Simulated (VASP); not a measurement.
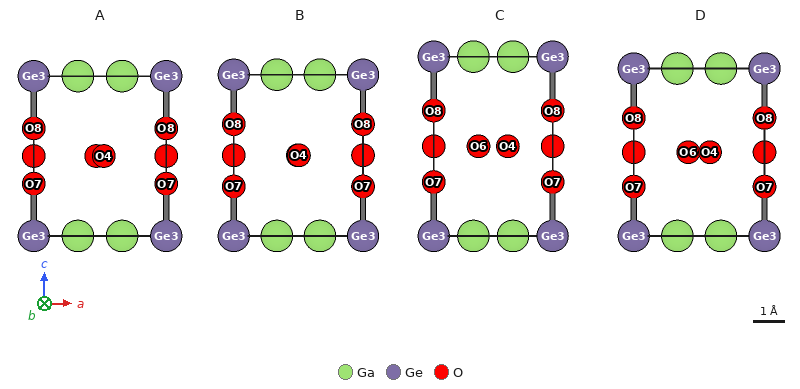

4 geometries from one relaxation of a crystal of Ga2GeO5 (a generated structure, set up in P-62m), in shuffled order. Style: ball-and-stick. Shown: the cell of the calculation, along the b axis.

The run lets cell and atoms move.

Level of theory: Kohn-Sham DFT of a periodic cell, PBE, VASP PAW PBE potentials, recommended in VASP 6.6.1. (plane-wave cutoff 520 eV; k-point mesh 4 × 4 × 3; occupations gaussian; smearing width 0.15 eV; no spin polarisation)

Question: Put them in the order of the run, from the start to the converged end.

Answer: C, D, A, B. They are steps 0, 3, 7, 17, at +2.189 eV per cell of the calculation, +0.823 eV per cell of the calculation, +0.499 eV per cell of the calculation relative to the last. The largest moves relative to the cell, 0.59 Å, are those of O atoms. Ga and Ge stay in place. The drawn cell changes as follows: a = b 4.531 → 4.927 Å (+8.8 %), c 5.919 → 5.323 Å (−10.1 %); the volume changes by +6.4 %. Among the contacts that change: Ge–O 1.780 → 1.634 Å. The space group stays P-62m (No. 189). Over 17 geometry steps the energy falls by 2.189 eV per cell of the calculation. The largest force component goes from 1.4 to 0.065 eV/Å. The pressure goes from 6.69 to 0.10 GPa. It ran on 1 thread of Intel(R) Xeon(R) Platinum 8259CL CPU @ 2.50GHz (Skylake/Cascade Lake), with other jobs on the host.

Limits of the set-up: without a dispersion correction the spacing of layers or molecules that only dispersion holds together is unreliable.

Time and hardware: the PBE cell relaxation behind this (8 atoms in its input) took 9 min (wall time) on one MPI rank of Intel Xeon Platinum 8259CL (Skylake/Cascade Lake). Command: `mpirun -np 1 vasp_std > vasp.out`. The machine was shared with other jobs, which can slow a run.
